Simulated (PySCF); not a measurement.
## NMR shielding calculation, with input and output: C$_{3}$H$_{10}$AsNSi

The run: NMR shielding calculation of C$_{3}$H$_{10}$AsNSi, SMILES C=CCN[SiH2][AsH2]. Method and program: GIAO PBE0/6-31G NMR shielding, non-relativistic, gas phase (PySCF 2.14.0).

The geometry comes from this level: GFN2-xTB. It belongs to a series of runs on one base structure; here: PBE0/6-31G; guess atom; aux def2-universal-jkfit. Figures and captions count atoms from 1; the log counts them from 0 in places.

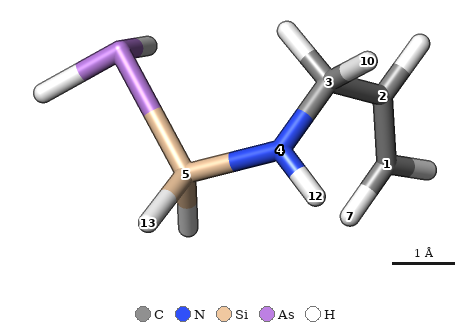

The input geometry (stick view, seen at a tilt; atoms are numbered from 1 in the order of the input).

Input
```
{"job": {"kind": "nmr", "xc": "PBE0", "basis": "6-31G", "pop": true, "scf": {"guess": "atom", "aux": "def2-universal-jkfit"}}, "charge": 0, "multiplicity": 1}
C      2.101235     0.300584    -0.769586
C      1.617846     1.006214     0.234478
C      0.541360     0.553668     1.180915
N      0.041967    -0.780127     0.986827
Si    -1.216864    -1.189300    -0.118520
As    -2.766128     0.534788    -0.009680
H      1.740677    -0.689161    -0.994642
H      2.877702     0.682131    -1.410025
H      1.996022     1.998788     0.443084
H      0.923824     0.652243     2.207271
H     -0.309341     1.248021     1.091010
H      0.762653    -1.468621     1.141706
H     -1.730590    -2.460863     0.415482
H     -0.755065    -1.484047    -1.494991
H     -3.686197    -0.164019    -0.966606
H     -2.146699     1.268645    -1.168063
```

The first line tells a small driver script what to run in PySCF; the rest is the geometry in Å.

Launched with:
```bash
OMP_NUM_THREADS=1 python <driver script> task.json out
```

What the program printed
```
final grid: 123336 points
cycle   1  E = -2699.1073449930  dE =  1.649e+00  |g| = 9.880e-01  |ddm| = 3.950e+00
cycle   2  E = -2698.8985962477  dE =  2.087e-01  |g| = 1.321e+00  |ddm| = 3.020e+00
cycle   3  E = -2699.3451721307  dE = -4.466e-01  |g| = 1.815e-01  |ddm| = 2.293e+00
cycle   4  E = -2699.3529250132  dE = -7.753e-03  |g| = 5.039e-02  |ddm| = 2.583e-01
cycle   5  E = -2699.3535828680  dE = -6.579e-04  |g| = 1.233e-02  |ddm| = 6.719e-02
cycle   6  E = -2699.3536143117  dE = -3.144e-05  |g| = 6.610e-03  |ddm| = 1.879e-02
cycle   7  E = -2699.3536263587  dE = -1.205e-05  |g| = 7.160e-04  |ddm| = 7.640e-03
cycle   8  E = -2699.3536265199  dE = -1.612e-07  |g| = 2.094e-04  |ddm| = 1.450e-03
cycle   9  E = -2699.3536265330  dE = -1.309e-08  |g| = 6.271e-05  |ddm| = 3.786e-04
cycle  10  E = -2699.3536265340  dE = -1.019e-09  |g| = 1.106e-05  |ddm| = 1.035e-04
cycle  11  E = -2699.3536265341  dE = -4.229e-11  |g| = 3.204e-06  |ddm| = 3.047e-05
converged SCF energy = -2699.3536265341

GIAO shielding tensors (ppm)
atom      isotropic    diamagn.    paramagn.     s11        s22        s33       span
  0 C       92.681     257.574    -164.894    -10.128     95.642    192.528    202.656
  1 C       64.485     252.895    -188.411    -43.192     68.648    167.998    211.190
  2 C      154.511     241.433     -86.922    140.546    149.846    173.143     32.597
  3 N      265.513     328.458     -62.946    228.836    243.333    324.369     95.533
  4 Si     449.445     881.555    -432.110    383.239    439.837    525.257    142.019
  5 As    2176.732    2874.449    -697.717   2078.494   2133.960   2317.742    239.248
  6 H       27.472      33.396      -5.925     24.278     26.171     31.967      7.689
  7 H       27.514      29.413      -1.899     25.121     26.982     30.440      5.319
  8 H       26.731      29.516      -2.785     25.343     26.555     28.295      2.952
  9 H       29.193      29.914      -0.721     23.497     27.539     36.543     13.046
 10 H       29.843      30.198      -0.354     23.432     32.367     33.730     10.298
 11 H       33.969      34.000      -0.031     23.674     30.652     47.582     23.907
 12 H       27.954      30.230      -2.276     23.347     25.742     34.772     11.425
 13 H       27.291      30.063      -2.772     21.814     26.143     33.917     12.103
 14 H       31.333      29.777       1.555     24.501     24.935     44.562     20.061
 15 H       30.895      30.378       0.517     23.060     26.885     42.741     19.681
```

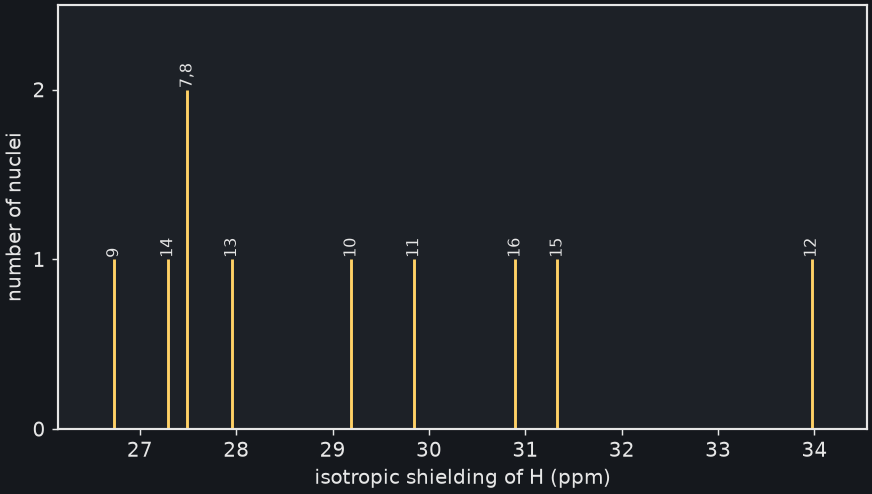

Isotropic shieldings of the hydrogen nuclei in this fixed geometry, labelled by atom number; shielding grows to the right, so chemical shift grows to the left. The least shielded is H9 (26.7 ppm), the most shielded H12 (34.0 ppm).

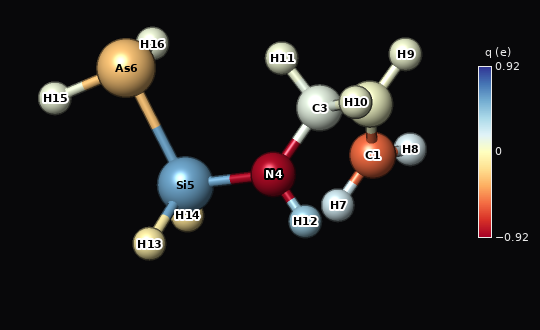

ESP-fitted charges, as the colour of each atom (ball-and-stick view, seen at a tilt; atoms are numbered from 1 in the order of the input). By element: C −0.55 to +0.12, N −0.87, Si +0.57, As −0.28 and H −0.16 to +0.41 e.

Key numbers

| quantity | value |
| --- | --- |
| outcome | converged |
| total energy | −2699.353627 hartree |
| HOMO | −6.43 eV |
| LUMO | 0.32 eV |
| dipole moment | 1.28 D |
| isotropic shielding, C | 64.5 to 154.5 ppm |
| isotropic shielding, N | 265.5 ppm |
| isotropic shielding, Si | 449.4 ppm |
| isotropic shielding, As | 2176.7 ppm |
| isotropic shielding, H | 26.7 to 34.0 ppm |
| hardware | 1 CPU thread, shared host |
| wall time | 13 s |
| peak memory | 0.61 GiB |

Remarks

Settings chosen away from the usual ones: PBE0/6-31G; guess atom; aux def2-universal-jkfit. Spin–orbit coupling is left out, which matters for the heavy atoms.

Hardware: one thread of Intel Xeon Platinum 8488C. The machine was shared with other jobs.
